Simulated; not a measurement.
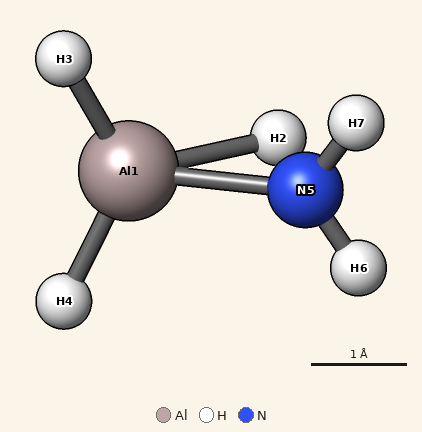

Figure 1. The structure as given in the input (ball-and-stick view, seen at a tilt; atoms are numbered from 1 in the order of the input). Sticks mark near contacts.

Molecular dynamics of AlNH5 (part 1 of 3)

- system: AlNH5, multiplicity 2
- method: UKS BHLYP-D4/def2-SVP

It belongs to a series of runs on one base structure; here: dynamics from the highest image of the converged band. Figures and captions count atoms from 1; the log counts them from 0 in places.

Input
```yaml
crystal:
  periodic: [false, false, false]
  atoms:
    - { symbol: Al, position_ang: [-0.012056, -0.003248, 0.54047] }
    - { symbol: H, position_ang: [0.386338, -1.079033, 1.903583] }
    - { symbol: H, position_ang: [1.177113, 0.814065, -0.088224] }
    - { symbol: H, position_ang: [-1.458402, -0.124582, -0.069732] }
    - { symbol: "N", position_ang: [-0.028918, 0.101246, 2.46532] }
    - { symbol: H, position_ang: [-0.819249, -0.132941, 3.05164] }
    - { symbol: H, position_ang: [0.755175, 0.424494, 3.016944] }
magnetization:
  spin_polarized: true
  initial_magnetization: 1
basis:
  gaussian: { orbitals: def2-SVP }
hamiltonian:
  xc: { name: BHLYP }
  dispersion: d4
md:
  timestep: 0.5
  n_steps: 200
  ensemble: nve
  temperature: 300.0
  initial_velocities: maxwell_boltzmann
  seed: 10991
```

Hardware: 1 thread of Arm Neoverse V2, 24 GiB of memory available, shared host.

Launch command:
```bash
dft run input.yaml --threads 1 --pin off --max-ram 2048MiB --backend cpu --events-out ev --progress --plain --runs-dir out
```

The program's output
```
Engine: dft, aarch64-unknown-linux-gnu
Functional definition: BHLYP
  parameter a = 0.5
  exchange = (1 - a)*b88_x + a*exact_x
  correlation = lyp_c
604 factors; integrals over basis functions are off by at most 2.9e-4 eV
mean field evaluation 1: about -8158.9425 eV, gradient 2.7e1 eV
mean field evaluation 2: about -8158.0557 eV, gradient 3.0e1 eV
mean field evaluation 4: about -8161.9925 eV, gradient 4.1e-1 eV
mean field evaluation 8: about -8162.0170 eV, gradient 6.5e-2 eV
mean field evaluation 16: about -8162.0171 eV, gradient 7.9e-5 eV
mean field -8162.01711057 eV, -299.9485963997 hartree, gradient 7.9e-5 eV, S^2 0.754453; 0 other end points of the search recorded, 0 dependent functions left out
the calculation of the forces begins
reference -8162.01726742 eV, -299.9486021637 hartree; 13, 12 occupied and 44, 45 virtual orbitals, 604 factors
md step     0: t =     0.00 fs  T =   300.0 K  F+E_penalty+E_count = -8162.10993710 eV  E_kin = 0.193890 eV  conserved = -8161.91604710 eV  (27 SCF iters)
these checks for a lower state are left out or cut short: starts, cluster_reference, orbital_swaps, neighbouring_geometries, increment
604 factors; integrals over basis functions are off by at most 3.0e-4 eV
mean field -8162.01200067 eV, -299.9484086143 hartree, gradient 2.7e-5 eV, S^2 0.754420; 0 other end points of the search recorded, 0 dependent functions left out
the calculation of the forces begins
reference -8162.01215753 eV, -299.9484143788 hartree; 13, 12 occupied and 44, 45 virtual orbitals, 604 factors
md step     1: t =     0.50 fs  T =   292.2 K  F+E_penalty+E_count = -8162.10474666 eV  E_kin = 0.188873 eV  conserved = -8161.91587366 eV  (26 SCF iters)
[... from here on the SCF iterations and repeated set-up lines of each step are left out, up to the last step ...]
md step     2: t =     1.00 fs  T =   271.5 K  F+E_penalty+E_count = -8162.09100098 eV  E_kin = 0.175480 eV  conserved = -8161.91552064 eV  (26 SCF iters)
md step     3: t =     1.50 fs  T =   245.9 K  F+E_penalty+E_count = -8162.07409646 eV  E_kin = 0.158954 eV  conserved = -8161.91514250 eV  (25 SCF iters)
md step     4: t =     2.00 fs  T =   224.5 K  F+E_penalty+E_count = -8162.05993062 eV  E_kin = 0.145066 eV  conserved = -8161.91486414 eV  (26 SCF iters)
md step     5: t =     2.50 fs  T =   213.7 K  F+E_penalty+E_count = -8162.05289811 eV  E_kin = 0.138143 eV  conserved = -8161.91475462 eV  (26 SCF iters)
md step     6: t =     3.00 fs  T =   216.5 K  F+E_penalty+E_count = -8162.05474956 eV  E_kin = 0.139925 eV  conserved = -8161.91482473 eV  (26 SCF iters)
md step     7: t =     3.50 fs  T =   231.1 K  F+E_penalty+E_count = -8162.06440040 eV  E_kin = 0.149367 eV  conserved = -8161.91503347 eV  (25 SCF iters)
md step     8: t =     4.00 fs  T =   252.7 K  F+E_penalty+E_count = -8162.07860587 eV  E_kin = 0.163310 eV  conserved = -8161.91529579 eV  (27 SCF iters)
md step     9: t =     4.50 fs  T =   275.2 K  F+E_penalty+E_count = -8162.09336867 eV  E_kin = 0.177877 eV  conserved = -8161.91549208 eV  (26 SCF iters)
md step    10: t =     5.00 fs  T =   294.6 K  F+E_penalty+E_count = -8162.10587484 eV  E_kin = 0.190378 eV  conserved = -8161.91549680 eV  (32 SCF iters)
md step    11: t =     5.50 fs  T =   311.3 K  F+E_penalty+E_count = -8162.11645400 eV  E_kin = 0.201210 eV  conserved = -8161.91524383 eV  (32 SCF iters)
md step    12: t =     6.00 fs  T =   332.2 K  F+E_penalty+E_count = -8162.12951828 eV  E_kin = 0.214698 eV  conserved = -8161.91482071 eV  (32 SCF iters)
md step    13: t =     6.50 fs  T =   367.7 K  F+E_penalty+E_count = -8162.15213021 eV  E_kin = 0.237622 eV  conserved = -8161.91450802 eV  (31 SCF iters)
md step    14: t =     7.00 fs  T =   425.7 K  F+E_penalty+E_count = -8162.18976299 eV  E_kin = 0.275101 eV  conserved = -8161.91466221 eV  (32 SCF iters)
md step    15: t =     7.50 fs  T =   503.9 K  F+E_penalty+E_count = -8162.24111488 eV  E_kin = 0.325656 eV  conserved = -8161.91545905 eV  (32 SCF iters, 3 dispersion substeps)
md step    16: t =     8.00 fs  T =   586.5 K  F+E_penalty+E_count = -8162.29571907 eV  E_kin = 0.379032 eV  conserved = -8161.91668734 eV  (31 SCF iters, 3 dispersion substeps)
md step    17: t =     8.50 fs  T =   649.1 K  F+E_penalty+E_count = -8162.33728262 eV  E_kin = 0.419531 eV  conserved = -8161.91775121 eV  (31 SCF iters, 3 dispersion substeps)
md step    18: t =     9.00 fs  T =   672.6 K  F+E_penalty+E_count = -8162.35259635 eV  E_kin = 0.434700 eV  conserved = -8161.91789598 eV  (26 SCF iters, 3 dispersion substeps)
md step    19: t =     9.50 fs  T =   658.6 K  F+E_penalty+E_count = -8162.34236573 eV  E_kin = 0.425678 eV  conserved = -8161.91668784 eV  (31 SCF iters, 3 dispersion substeps)
md step    20: t =    10.00 fs  T =   637.4 K  F+E_penalty+E_count = -8162.32663122 eV  E_kin = 0.411979 eV  conserved = -8161.91465262 eV  (31 SCF iters, 3 dispersion substeps)
md step    21: t =    10.50 fs  T =   654.3 K  F+E_penalty+E_count = -8162.33614611 eV  E_kin = 0.422847 eV  conserved = -8161.91329960 eV  (30 SCF iters, 3 dispersion substeps)
md step    22: t =    11.00 fs  T =   737.9 K  F+E_penalty+E_count = -8162.39069987 eV  E_kin = 0.476897 eV  conserved = -8161.91380256 eV  (30 SCF iters, 3 dispersion substeps)
md step    23: t =    11.50 fs  T =   877.7 K  F+E_penalty+E_count = -8162.48293779 eV  E_kin = 0.567258 eV  conserved = -8161.91567971 eV  (30 SCF iters, 3 dispersion substeps)
md step    24: t =    12.00 fs  T =  1033.0 K  F+E_penalty+E_count = -8162.58504951 eV  E_kin = 0.667612 eV  conserved = -8161.91743739 eV  (32 SCF iters, 3 dispersion substeps)
md step    25: t =    12.50 fs  T =  1163.2 K  F+E_penalty+E_count = -8162.66990412 eV  E_kin = 0.751760 eV  conserved = -8161.91814401 eV  (32 SCF iters, 3 dispersion substeps)
md step    26: t =    13.00 fs  T =  1249.3 K  F+E_penalty+E_count = -8162.72529245 eV  E_kin = 0.807429 eV  conserved = -8161.91786298 eV  (32 SCF iters, 3 dispersion substeps)
md step    27: t =    13.50 fs  T =  1295.1 K  F+E_penalty+E_count = -8162.75412239 eV  E_kin = 0.837046 eV  conserved = -8161.91707633 eV  (30 SCF iters, 3 dispersion substeps)
md step    28: t =    14.00 fs  T =  1317.7 K  F+E_penalty+E_count = -8162.76779964 eV  E_kin = 0.851633 eV  conserved = -8161.91616690 eV  (31 SCF iters, 3 dispersion substeps)
md step    29: t =    14.50 fs  T =  1338.4 K  F+E_penalty+E_count = -8162.78032195 eV  E_kin = 0.865003 eV  conserved = -8161.91531874 eV  (30 SCF iters, 3 dispersion substeps)
md step    30: t =    15.00 fs  T =  1377.7 K  F+E_penalty+E_count = -8162.80502725 eV  E_kin = 0.890384 eV  conserved = -8161.91464317 eV  (30 SCF iters, 3 dispersion substeps)
md step    31: t =    15.50 fs  T =  1451.6 K  F+E_penalty+E_count = -8162.85247474 eV  E_kin = 0.938169 eV  conserved = -8161.91430583 eV  (31 SCF iters, 3 dispersion substeps)
md step    32: t =    16.00 fs  T =  1567.7 K  F+E_penalty+E_count = -8162.92775206 eV  E_kin = 1.013224 eV  conserved = -8161.91452847 eV  (31 SCF iters, 3 dispersion substeps)
md step    33: t =    16.50 fs  T =  1720.2 K  F+E_penalty+E_count = -8163.02723403 eV  E_kin = 1.111773 eV  conserved = -8161.91546070 eV  (31 SCF iters, 3 dispersion substeps)
md step    34: t =    17.00 fs  T =  1887.0 K  F+E_penalty+E_count = -8163.13661013 eV  E_kin = 1.219575 eV  conserved = -8161.91703515 eV  (31 SCF iters, 3 dispersion substeps)
md step    35: t =    17.50 fs  T =  2032.1 K  F+E_penalty+E_count = -8163.23226833 eV  E_kin = 1.313373 eV  conserved = -8161.91889502 eV  (27 SCF iters, 3 dispersion substeps)
md step    36: t =    18.00 fs  T =  2114.8 K  F+E_penalty+E_count = -8163.28716181 eV  E_kin = 1.366802 eV  conserved = -8161.92036022 eV  (31 SCF iters, 3 dispersion substeps)
md step    37: t =    18.50 fs  T =  2106.0 K  F+E_penalty+E_count = -8163.28156539 eV  E_kin = 1.361103 eV  conserved = -8161.92046242 eV  (30 SCF iters, 3 dispersion substeps)
md step    38: t =    19.00 fs  T =  2009.9 K  F+E_penalty+E_count = -8163.21741797 eV  E_kin = 1.298970 eV  conserved = -8161.91844844 eV  (30 SCF iters, 3 dispersion substeps)
md step    39: t =    19.50 fs  T =  1876.6 K  F+E_penalty+E_count = -8163.12784611 eV  E_kin = 1.212856 eV  conserved = -8161.91499053 eV  (30 SCF iters, 3 dispersion substeps)
md step    40: t =    20.00 fs  T =  1783.3 K  F+E_penalty+E_count = -8163.06518467 eV  E_kin = 1.152536 eV  conserved = -8161.91264916 eV  (30 SCF iters, 3 dispersion substeps)
md step    41: t =    20.50 fs  T =  1780.0 K  F+E_penalty+E_count = -8163.06394926 eV  E_kin = 1.150442 eV  conserved = -8161.91350710 eV  (30 SCF iters, 3 dispersion substeps)
md step    42: t =    21.00 fs  T =  1850.1 K  F+E_penalty+E_count = -8163.11221687 eV  E_kin = 1.195700 eV  conserved = -8161.91651717 eV  (30 SCF iters, 3 dispersion substeps)
md step    43: t =    21.50 fs  T =  1929.2 K  F+E_penalty+E_count = -8163.16583022 eV  E_kin = 1.246837 eV  conserved = -8161.91899332 eV  (30 SCF iters, 3 dispersion substeps)
md step    44: t =    22.00 fs  T =  1959.8 K  F+E_penalty+E_count = -8163.18623946 eV  E_kin = 1.266603 eV  conserved = -8161.91963639 eV  (30 SCF iters, 3 dispersion substeps)
md step    45: t =    22.50 fs  T =  1922.0 K  F+E_penalty+E_count = -8163.16106234 eV  E_kin = 1.242198 eV  conserved = -8161.91886429 eV  (31 SCF iters, 3 dispersion substeps)
md step    46: t =    23.00 fs  T =  1829.6 K  F+E_penalty+E_count = -8163.10001854 eV  E_kin = 1.182498 eV  conserved = -8161.91752090 eV  (32 SCF iters, 3 dispersion substeps)
md step    47: t =    23.50 fs  T =  1712.6 K  F+E_penalty+E_count = -8163.02296685 eV  E_kin = 1.106844 eV  conserved = -8161.91612327 eV  (31 SCF iters, 3 dispersion substeps)
md step    48: t =    24.00 fs  T =  1604.0 K  F+E_penalty+E_count = -8162.95157714 eV  E_kin = 1.036688 eV  conserved = -8161.91488923 eV  (30 SCF iters, 3 dispersion substeps)
md step    49: t =    24.50 fs  T =  1533.7 K  F+E_penalty+E_count = -8162.90520588 eV  E_kin = 0.991207 eV  conserved = -8161.91399925 eV  (30 SCF iters, 3 dispersion substeps)
md step    50: t =    25.00 fs  T =  1522.3 K  F+E_penalty+E_count = -8162.89758181 eV  E_kin = 0.983865 eV  conserved = -8161.91371636 eV  (30 SCF iters, 3 dispersion substeps)
md step    51: t =    25.50 fs  T =  1575.7 K  F+E_penalty+E_count = -8162.93266861 eV  E_kin = 1.018399 eV  conserved = -8161.91426975 eV  (30 SCF iters, 3 dispersion substeps)
md step    52: t =    26.00 fs  T =  1679.8 K  F+E_penalty+E_count = -8163.00133818 eV  E_kin = 1.085680 eV  conserved = -8161.91565783 eV  (30 SCF iters, 3 dispersion substeps)
md step    53: t =    26.50 fs  T =  1801.1 K  F+E_penalty+E_count = -8163.08162296 eV  E_kin = 1.164042 eV  conserved = -8161.91758101 eV  (26 SCF iters, 3 dispersion substeps)
md step    54: t =    27.00 fs  T =  1894.0 K  F+E_penalty+E_count = -8163.14360296 eV  E_kin = 1.224116 eV  conserved = -8161.91948692 eV  (30 SCF iters, 3 dispersion substeps)
md step    55: t =    27.50 fs  T =  1915.2 K  F+E_penalty+E_count = -8163.15835848 eV  E_kin = 1.237779 eV  conserved = -8161.92057963 eV  (30 SCF iters, 3 dispersion substeps)
md step    56: t =    28.00 fs  T =  1842.1 K  F+E_penalty+E_count = -8163.11047563 eV  E_kin = 1.190536 eV  conserved = -8161.91993953 eV  (30 SCF iters, 3 dispersion substeps)
md step    57: t =    28.50 fs  T =  1692.7 K  F+E_penalty+E_count = -8163.01128097 eV  E_kin = 1.094020 eV  conserved = -8161.91726095 eV  (30 SCF iters, 3 dispersion substeps)
md step    58: t =    29.00 fs  T =  1528.0 K  F+E_penalty+E_count = -8162.90154251 eV  E_kin = 0.987571 eV  conserved = -8161.91397120 eV  (30 SCF iters, 3 dispersion substeps)
md step    59: t =    29.50 fs  T =  1418.4 K  F+E_penalty+E_count = -8162.82941247 eV  E_kin = 0.916704 eV  conserved = -8161.91270875 eV  (30 SCF iters, 3 dispersion substeps)
md step    60: t =    30.00 fs  T =  1390.7 K  F+E_penalty+E_count = -8162.81327298 eV  E_kin = 0.898836 eV  conserved = -8161.91443669 eV  (30 SCF iters, 3 dispersion substeps)
md step    61: t =    30.50 fs  T =  1409.7 K  F+E_penalty+E_count = -8162.82832464 eV  E_kin = 0.911067 eV  conserved = -8161.91725725 eV  (30 SCF iters, 3 dispersion substeps)
md step    62: t =    31.00 fs  T =  1413.3 K  F+E_penalty+E_count = -8162.83235109 eV  E_kin = 0.913412 eV  conserved = -8161.91893868 eV  (30 SCF iters, 3 dispersion substeps)
md step    63: t =    31.50 fs  T =  1360.2 K  F+E_penalty+E_count = -8162.79801012 eV  E_kin = 0.879067 eV  conserved = -8161.91894300 eV  (30 SCF iters, 3 dispersion substeps)
md step    64: t =    32.00 fs  T =  1245.4 K  F+E_penalty+E_count = -8162.72279991 eV  E_kin = 0.804917 eV  conserved = -8161.91788312 eV  (30 SCF iters, 3 dispersion substeps)
md step    65: t =    32.50 fs  T =  1091.0 K  F+E_penalty+E_count = -8162.62156052 eV  E_kin = 0.705136 eV  conserved = -8161.91642458 eV  (30 SCF iters, 3 dispersion substeps)
md step    66: t =    33.00 fs  T =   930.8 K  F+E_penalty+E_count = -8162.51655673 eV  E_kin = 0.601599 eV  conserved = -8161.91495729 eV  (30 SCF iters, 3 dispersion substeps)
md step    67: t =    33.50 fs  T =   800.0 K  F+E_penalty+E_count = -8162.43080971 eV  E_kin = 0.517037 eV  conserved = -8161.91377252 eV  (30 SCF iters, 3 dispersion substeps)
md step    68: t =    34.00 fs  T =   726.8 K  F+E_penalty+E_count = -8162.38292827 eV  E_kin = 0.469729 eV  conserved = -8161.91319923 eV  (26 SCF iters, 3 dispersion substeps)
md step    69: t =    34.50 fs  T =   724.6 K  F+E_penalty+E_count = -8162.38179190 eV  E_kin = 0.468296 eV  conserved = -8161.91349617 eV  (25 SCF iters, 3 dispersion substeps)
md step    70: t =    35.00 fs  T =   786.0 K  F+E_penalty+E_count = -8162.42264496 eV  E_kin = 0.507978 eV  conserved = -8161.91466688 eV  (25 SCF iters, 3 dispersion substeps)
md step    71: t =    35.50 fs  T =   883.1 K  F+E_penalty+E_count = -8162.48718130 eV  E_kin = 0.570737 eV  conserved = -8161.91644391 eV  (27 SCF iters, 3 dispersion substeps)
md step    72: t =    36.00 fs  T =   974.0 K  F+E_penalty+E_count = -8162.54791867 eV  E_kin = 0.629518 eV  conserved = -8161.91840072 eV  (30 SCF iters, 3 dispersion substeps)
md step    73: t =    36.50 fs  T =  1014.2 K  F+E_penalty+E_count = -8162.57541633 eV  E_kin = 0.655477 eV  conserved = -8161.91993971 eV  (30 SCF iters, 3 dispersion substeps)
md step    74: t =    37.00 fs  T =   971.9 K  F+E_penalty+E_count = -8162.54832607 eV  E_kin = 0.628149 eV  conserved = -8161.92017709 eV  (31 SCF iters, 3 dispersion substeps)
md step    75: t =    37.50 fs  T =   848.9 K  F+E_penalty+E_count = -8162.46695216 eV  E_kin = 0.548667 eV  conserved = -8161.91828517 eV  (31 SCF iters, 3 dispersion substeps)
md step    76: t =    38.00 fs  T =   695.0 K  F+E_penalty+E_count = -8162.36392847 eV  E_kin = 0.449184 eV  conserved = -8161.91474416 eV  (30 SCF iters, 3 dispersion substeps)
md step    77: t =    38.50 fs  T =   591.3 K  F+E_penalty+E_count = -8162.29431177 eV  E_kin = 0.382181 eV  conserved = -8161.91213035 eV  (25 SCF iters, 3 dispersion substeps)
md step    78: t =    39.00 fs  T =   594.7 K  F+E_penalty+E_count = -8162.29721365 eV  E_kin = 0.384337 eV  conserved = -8161.91287710 eV  (25 SCF iters, 3 dispersion substeps)
md step    79: t =    39.50 fs  T =   689.4 K  F+E_penalty+E_count = -8162.36172338 eV  E_kin = 0.445585 eV  conserved = -8161.91613828 eV  (31 SCF iters, 3 dispersion substeps)
md step    80: t =    40.00 fs  T =   803.8 K  F+E_penalty+E_count = -8162.43846848 eV  E_kin = 0.519465 eV  conserved = -8161.91900344 eV  (31 SCF iters, 3 dispersion substeps)
md step    81: t =    40.50 fs  T =   868.4 K  F+E_penalty+E_count = -8162.48114206 eV  E_kin = 0.561254 eV  conserved = -8161.91988810 eV  (31 SCF iters, 3 dispersion substeps)
md step    82: t =    41.00 fs  T =   855.3 K  F+E_penalty+E_count = -8162.47191891 eV  E_kin = 0.552804 eV  conserved = -8161.91911513 eV  (31 SCF iters, 3 dispersion substeps)
md step    83: t =    41.50 fs  T =   776.4 K  F+E_penalty+E_count = -8162.41934538 eV  E_kin = 0.501785 eV  conserved = -8161.91756087 eV  (31 SCF iters, 3 dispersion substeps)
md step    84: t =    42.00 fs  T =   665.5 K  F+E_penalty+E_count = -8162.34596178 eV  E_kin = 0.430123 eV  conserved = -8161.91583922 eV  (31 SCF iters, 3 dispersion substeps)
md step    85: t =    42.50 fs  T =   563.1 K  F+E_penalty+E_count = -8162.27826922 eV  E_kin = 0.363939 eV  conserved = -8161.91433008 eV  (31 SCF iters, 3 dispersion substeps)
md step    86: t =    43.00 fs  T =   505.2 K  F+E_penalty+E_count = -8162.23991010 eV  E_kin = 0.326524 eV  conserved = -8161.91338571 eV  (26 SCF iters, 3 dispersion substeps)
md step    87: t =    43.50 fs  T =   514.2 K  F+E_penalty+E_count = -8162.24566682 eV  E_kin = 0.332355 eV  conserved = -8161.91331153 eV  (26 SCF iters, 3 dispersion substeps)
md step    88: t =    44.00 fs  T =   591.8 K  F+E_penalty+E_count = -8162.29664340 eV  E_kin = 0.382461 eV  conserved = -8161.91418251 eV  (27 SCF iters, 3 dispersion substeps)
md step    89: t =    44.50 fs  T =   717.0 K  F+E_penalty+E_count = -8162.37915909 eV  E_kin = 0.463383 eV  conserved = -8161.91577583 eV  (30 SCF iters, 3 dispersion substeps)
md step    90: t =    45.00 fs  T =   852.0 K  F+E_penalty+E_count = -8162.46832934 eV  E_kin = 0.550645 eV  conserved = -8161.91768444 eV  (27 SCF iters, 3 dispersion substeps)
md step    91: t =    45.50 fs  T =   952.3 K  F+E_penalty+E_count = -8162.53484767 eV  E_kin = 0.615469 eV  conserved = -8161.91937902 eV  (29 SCF iters, 3 dispersion substeps)
md step    92: t =    46.00 fs  T =   980.8 K  F+E_penalty+E_count = -8162.55399142 eV  E_kin = 0.633883 eV  conserved = -8161.92010875 eV  (30 SCF iters, 3 dispersion substeps)
md step    93: t =    46.50 fs  T =   926.1 K  F+E_penalty+E_count = -8162.51756388 eV  E_kin = 0.598546 eV  conserved = -8161.91901774 eV  (29 SCF iters, 3 dispersion substeps)
md step    94: t =    47.00 fs  T =   819.6 K  F+E_penalty+E_count = -8162.44577185 eV  E_kin = 0.529729 eV  conserved = -8161.91604322 eV  (31 SCF iters, 3 dispersion substeps)
md step    95: t =    47.50 fs  T =   731.3 K  F+E_penalty+E_count = -8162.38564400 eV  E_kin = 0.472636 eV  conserved = -8161.91300834 eV  (32 SCF iters, 3 dispersion substeps)
md step    96: t =    48.00 fs  T =   727.5 K  F+E_penalty+E_count = -8162.38276183 eV  E_kin = 0.470192 eV  conserved = -8161.91257021 eV  (26 SCF iters, 3 dispersion substeps)
md step    97: t =    48.50 fs  T =   817.7 K  F+E_penalty+E_count = -8162.44357849 eV  E_kin = 0.528489 eV  conserved = -8161.91508971 eV  (31 SCF iters, 3 dispersion substeps)
md step    98: t =    49.00 fs  T =   947.3 K  F+E_penalty+E_count = -8162.53041841 eV  E_kin = 0.612231 eV  conserved = -8161.91818702 eV  (32 SCF iters, 3 dispersion substeps)
md step    99: t =    49.50 fs  T =  1044.5 K  F+E_penalty+E_count = -8162.59483825 eV  E_kin = 0.675082 eV  conserved = -8161.91975608 eV  (31 SCF iters, 3 dispersion substeps)
md step   100: t =    50.00 fs  T =  1067.4 K  F+E_penalty+E_count = -8162.60942316 eV  E_kin = 0.689865 eV  conserved = -8161.91955792 eV  (31 SCF iters, 3 dispersion substeps)
md step   101: t =    50.50 fs  T =  1014.3 K  F+E_penalty+E_count = -8162.57388007 eV  E_kin = 0.655560 eV  conserved = -8161.91831958 eV  (32 SCF iters, 3 dispersion substeps)
md step   102: t =    51.00 fs  T =   911.1 K  F+E_penalty+E_count = -8162.50554209 eV  E_kin = 0.588843 eV  conserved = -8161.91669885 eV  (32 SCF iters, 3 dispersion substeps)
md step   103: t =    51.50 fs  T =   795.4 K  F+E_penalty+E_count = -8162.42914171 eV  E_kin = 0.514037 eV  conserved = -8161.91510482 eV  (32 SCF iters, 3 dispersion substeps)
```

Time and hardware: the BHLYP-D4/def2-SVP dynamics run behind this (7 atoms in its input) took 6.1 min of wall time on one thread of Arm Neoverse V2. The machine was shared, and the program was a development build.
